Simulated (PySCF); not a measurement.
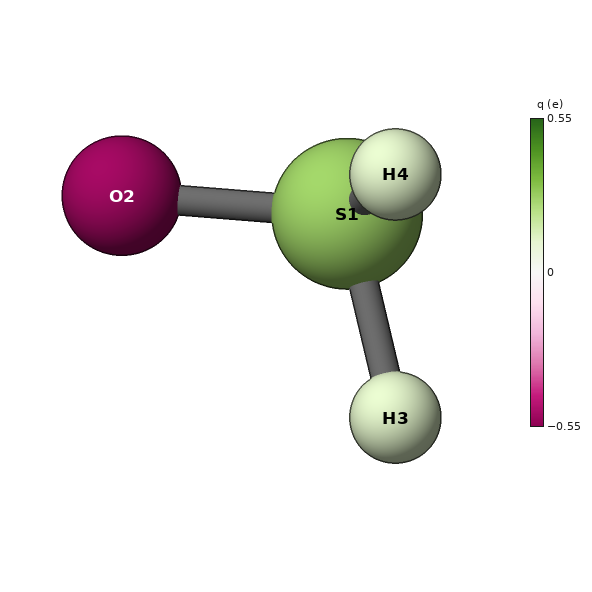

Atoms are coloured by their Mulliken charges. The geometry was computed by an optimisation with PBE0/def2-TZVP. Level of theory: RKS-based PBE0, S def2-TZVP, O def2-TZVP, H def2-TZVP; non-relativistic; density fitting (PySCF 2.14.0).

Give the Mulliken charges atom by atom.

```
atom  value (e)
  S1       0.27
  O2      −0.51
  H3       0.12
  H4       0.12
```

Mulliken values depend strongly on the basis set and can even reverse the polarity of a bond.

Run time: the PySCF run behind this (4 atoms in its input) took 11 s on 4 threads (processor not recorded).
